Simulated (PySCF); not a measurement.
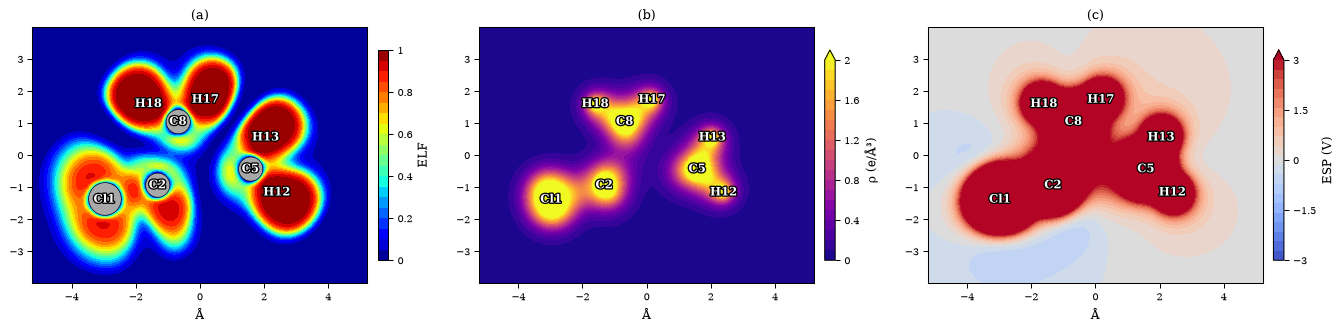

*C7H10Cl (doublet). (a) electron localisation function; (b) total electron density; (c) molecular electrostatic potential on the plane of atoms H12, C5 and H13. Grey discs cover the atomic cores in the ELF map.*

Geometry: GFN2-xTB.

These are results of UKS B3LYP, pcH-1 on C Cl H, non-relativistic, mean-field spin-orbit, GIAO in PySCF 2.14.0, density-fitted response routines, not measurements.

The calculation's input:

```
{"job": {"kind": "epr", "basis": "pcH-1"}, "charge": 0, "multiplicity": 2}
Cl     2.105337    -2.131527    -1.251160
C      0.933737    -0.994272    -0.776166
C     -0.115932    -1.266970     0.274338
C     -1.397383    -0.540418    -0.152974
C     -1.168982     0.978331    -0.188861
C      0.264839     1.361376    -0.585940
C      1.262534     0.308463    -0.087377
C      0.725138    -0.358873     1.194977
H     -0.305598    -2.297344     0.573713
H     -1.686317    -0.905998    -1.139773
H     -2.209231    -0.768823     0.540209
H     -1.876033     1.439221    -0.879580
H     -1.381539     1.387842     0.799943
H      0.507646     2.338851    -0.165307
H      0.352843     1.431859    -1.671135
H      2.289801     0.670834    -0.108762
H      0.190164     0.273308     1.900157
H      1.500215    -0.919542     1.712041
```

Run with:

```sh
OMP_NUM_THREADS=1 python probes_run.py task.json out
```

Question: Interpret the plot.

Answer:
- The plane passes through Cl, C and H nuclei.
- C–Cl (1.70 Å): ρ at the midpoint is about 1.5 e/Å³; the ELF peaks at about 0.90 between the atoms, as expected for localised, covalent bonding.
- C–H (1.09 Å): ρ at the midpoint is about 2 e/Å³; the ELF climbs to about 1 towards the hydrogen, as it does in any bond to H; an ordinary covalent bond to hydrogen.
- The ELF also peaks beside Cl1, away from the bonds: non-bonding electrons, paired or unpaired.
- Outside the dense part of the molecule the potential is most negative (−0.7 V) near Cl1.

The PySCF run behind this (18 atoms in its input) took 2 min on one thread of Arm Neoverse V1, with a peak memory of 0.97 GiB. The host was shared with other jobs.
